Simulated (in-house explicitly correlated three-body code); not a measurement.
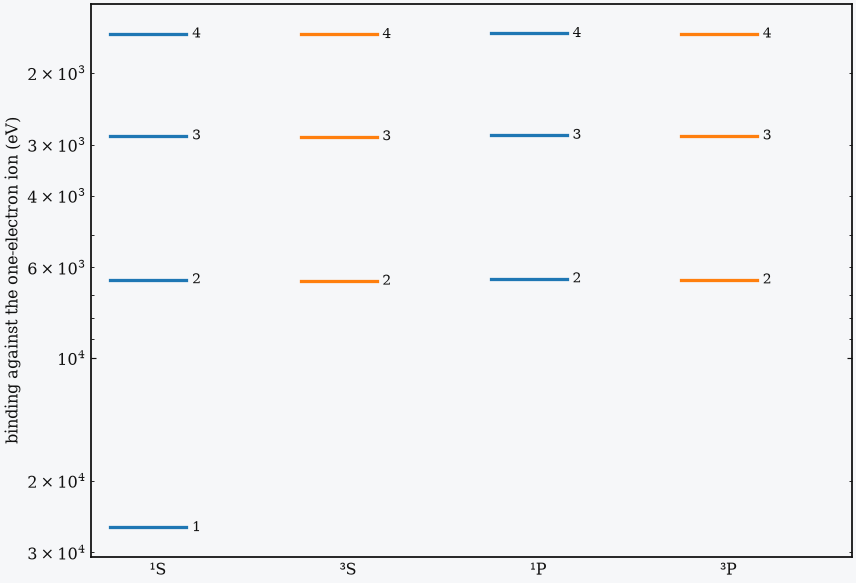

Two electrons around a point charge Z = 44.398. Computed variationally in 260 exponentially correlated functions with an in-house code, non-relativistic, converged to about 10⁻⁸ of the energy. The plot shows the bound S and P states that converged, by term and principal number n, on a logarithmic scale of binding.

How do singlets and triplets lie?

The ground state is bound by 26.07 keV. The n = 2 states drawn run, from the deepest, 2 ³S (6479 eV), 2 ³P (6434 eV), 2 ¹S (6428 eV), 2 ¹P (6395 eV). Exchange puts 2 ³S below 2 ¹S by 51.2 eV and 2 ³P below 2 ¹P by 39.0 eV. Quantum defects n − (Z − 1)/√(2 E(binding)): 2 ³S 0.011, 2 ³P 0.004, 2 ¹S 0.003, 2 ¹P −0.002.

Time and hardware: the calculation behind this needed 19 s on one thread of AMD EPYC 9R14 (Zen 4). The host was shared with other jobs.
